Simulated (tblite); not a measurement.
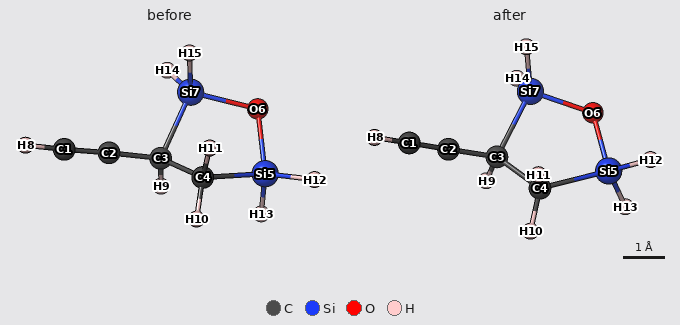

The structure of C$_{4}$H$_{8}$OSi$_{2}$ before (left) and after (right) a relaxation, at one scale.

The picture is a ball-and-stick view, seen at a tilt.

Theory: GFN2-xTB geometry optimisation, gas phase in tblite. 

Question: Describe what moved and what it gained.

Answer: After 81 geometry steps the energy has fallen by 67.1 kJ/mol. The largest move after the best rigid fit is that of H11, 0.72 Å. Largest moves by element: H 0.72 Å, C 0.35 Å, Si 0.17 Å, O 0.17 Å. Some distances before and after: O6–Si7 1.728 → 1.636 Å, C3–Si7 1.867 → 1.926 Å, C3–C4 1.514 → 1.545 Å, Si5–H13 1.490 → 1.460 Å. Among the angles between lasting bonds that change: Si5–O6–Si7 106.1° → 120.6°, H10–C4–H11 113.6° → 106.3°, C4–C3–Si7 100.1° → 107.1°. Among other motions, torsion angles change about C4–Si5 by about 25°, C3–C4 by about 25°, C3–Si7 by about 20°. The run took 0.66 s on 1 thread of Intel(R) Xeon(R) CPU @ 2.60GHz, on a shared host.
